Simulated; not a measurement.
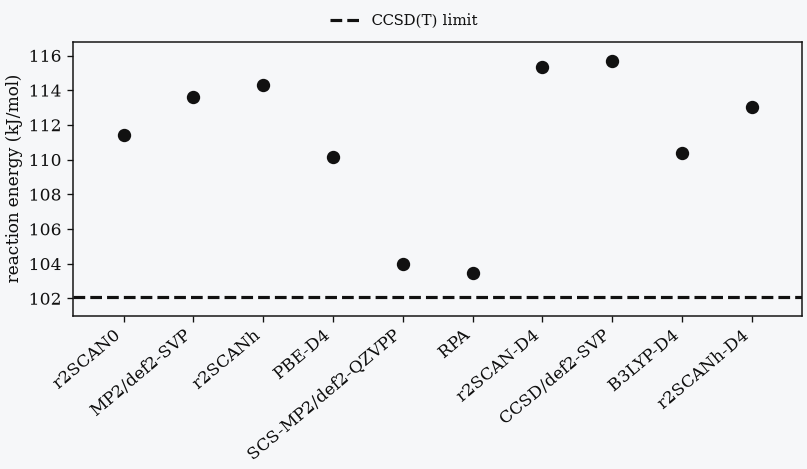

Electronic reaction energy of ZrHOCl₂F ([OH][Zr]([F])([Cl])[Cl]) + NH₃ (N) → ZrNH₃OCl₂ ([NH2][Zr]([OH])([Cl])[Cl]) + HF (F) (SMILES in brackets) at several levels (functionals in def2-TZVPP unless a basis is named), isolated molecules at PBE0-D4 triple-zeta geometries, minima by their frequencies, no zero-point or thermal terms. The line is frozen-core CCSD(T) at the basis limit (MP2 extrapolated from triple and quadruple zeta, plus CCSD(T) less MP2 in a smaller set). RPA holds a correlation term that converges slowly with the basis, so part of the distance to the limit is basis error. No dispersion term is added to r2SCAN0 and r2SCANh. The distance of MP2/def2-SVP, SCS-MP2/def2-QZVPP and CCSD/def2-SVP to the limit includes basis error. Core potentials past Kr.

Question: Which level comes closest to the line (CCSD(T) limit), and which misses most?

Answer: Closest RPA (103.5 kJ/mol), against 102.1 kJ/mol; farthest CCSD/def2-SVP (115.7 kJ/mol).

Question: What range do the values span, the line included?

Answer: From 102.1 kJ/mol (CCSD(T) limit) to 115.7 kJ/mol (CCSD/def2-SVP).

Known limits of this run: outer-core shells are correlated without core-valence functions, which makes the correlated values less sure.
